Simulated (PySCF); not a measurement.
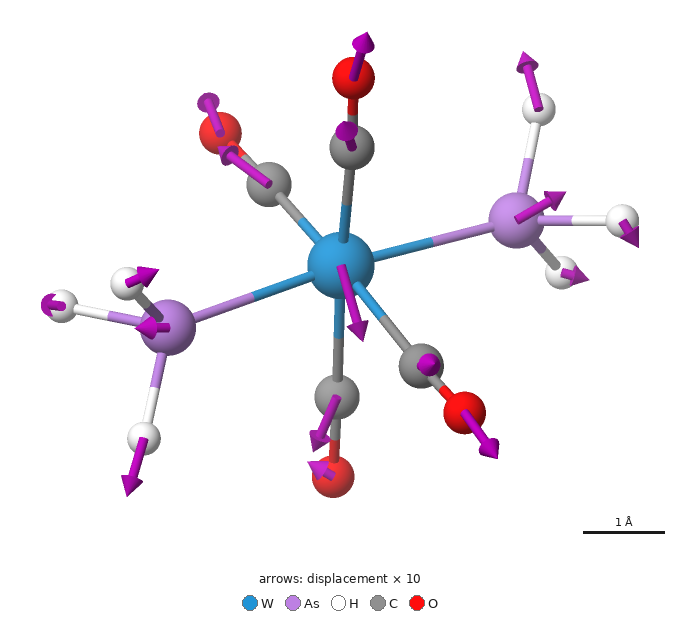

This is a relaxation of C₄H₆As₂O₄W. The starting structure is drawn; purple arrows show the displacements, magnified 10 times. The two geometries are superimposed by the best rigid fit.

A ball-and-stick model, seen from a free direction.

The start comes from GFN2-xTB. Its atoms were then displaced at random by about 0.03 Å.

Method: PBE0-D3(BJ)/def2-SVP geometry optimisation, gas phase (PySCF 2.14.0, density-fitted response routines). 

Question: What happened in the run?

Answer: After 6 geometry steps the energy has fallen by 134.2 kJ/mol. The largest moves after the best rigid fit, 0.10 Å, are those of W and O atoms. Largest moves by element: O 0.10 Å, W 0.10 Å, C 0.10 Å, H 0.09 Å, As 0.07 Å. Some distances before and after: C–W 1.878 → 2.050 Å, C–W 1.928 → 2.050 Å, C–O 1.245 → 1.149 Å, As–W 2.471 → 2.546 Å. Bond angles that change, for instance: H–As–H 90.6° → 96.6°, C–W–C 84.8° → 89.7°, C–W–C 175.0° → 179.8°. The run took 2.4 min on 2 threads of Intel(R) Xeon(R) 6975P-C (shared host).
